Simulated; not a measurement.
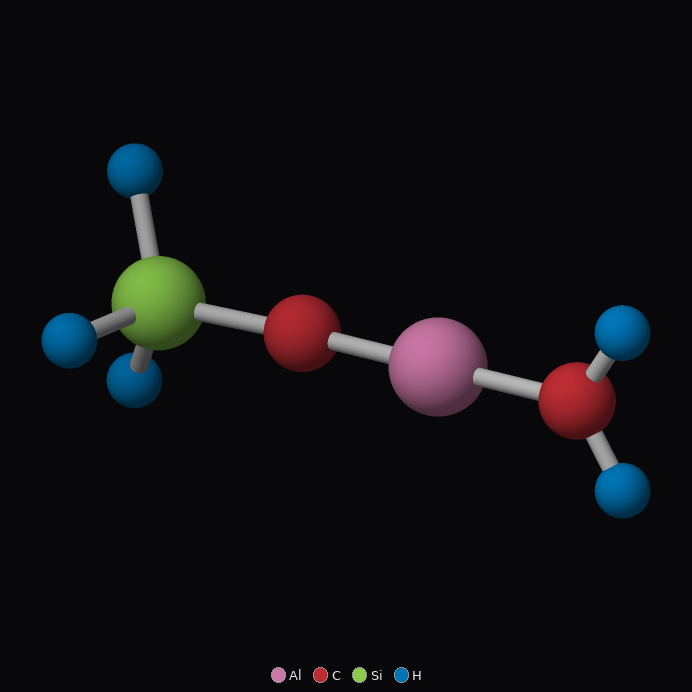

The computed structure is the end point of a PBE0-D4/def2-TZVP optimisation. No frequency run is at hand to confirm it as a minimum. Method: RKS r2SCAN-D4/def2-TZVPP.

Computed properties:

The species is C2H5AlSi.
- dispersion correction: −4.2 kJ/mol

Cost: the r2SCAN-D4/def2-TZVPP run behind this (9 atoms in its input) needed 19 s (wall time) on 2 threads of Arm Neoverse V2. The host was shared, and the program was a development build.
